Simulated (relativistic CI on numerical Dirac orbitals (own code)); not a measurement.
Run report: Pt⁴⁺, relativistic CI calculation

- system: Pt⁴⁺.
- method: Dirac-Coulomb-Breit CI, KLI orbitals optimised for each configuration, model QED (radiative potential, 1s self-energy scaled to tabulated hydrogen-like ionisation energies), one configuration in a parametric crystal field (relativistic CI on numerical Dirac orbitals, in-house)

### Input file
```
atom Pt  Z=78  charge=4  electrons=74
nucleus A=195  rms_radius_fm=5.4270
hamiltonian dirac-coulomb  breit=on  qed=on  c_scale=1
orbitals kli  potential=per-configuration
slater_scale 1
correlation none
mixing on
configurations
  [Xe] 4f14 5d6
end
crystal_field Oh 10Dq=76500
```

The program writes its results to a structured record and prints no log; tables and figures of this report are taken from that record.

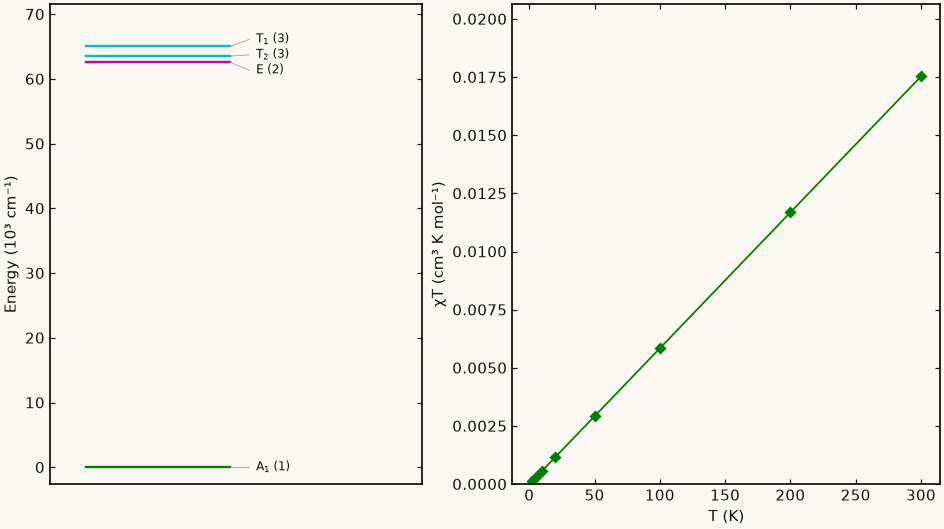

**Figure 1.** Pt⁴⁺ (5d⁶) in a field of Oh symmetry with 10Dq = 76,500 cm⁻¹. Labels give the double-group representation and, in brackets, the degeneracy; the lowest 4 of 91 levels are drawn. One open-shell configuration in a parametric field without covalency; powder susceptibility by Van Vleck's formula. The ground level is A₁, a singlet, with total spin S = 0.06 (from expectation values). The next level lies at 62,600 cm⁻¹ (E). The field lowers the ground state by 142,000 cm⁻¹ against the free ion. χT is close to 0 cm³ K mol⁻¹ at 2 K, close to 0 at 50 K and 0.0175 at 300 K, an effective moment of 0.37 μB at room temperature.

### Results in brief

- outcome: converged
- levels computed: 91
- hardware: 1 CPU thread, shared host
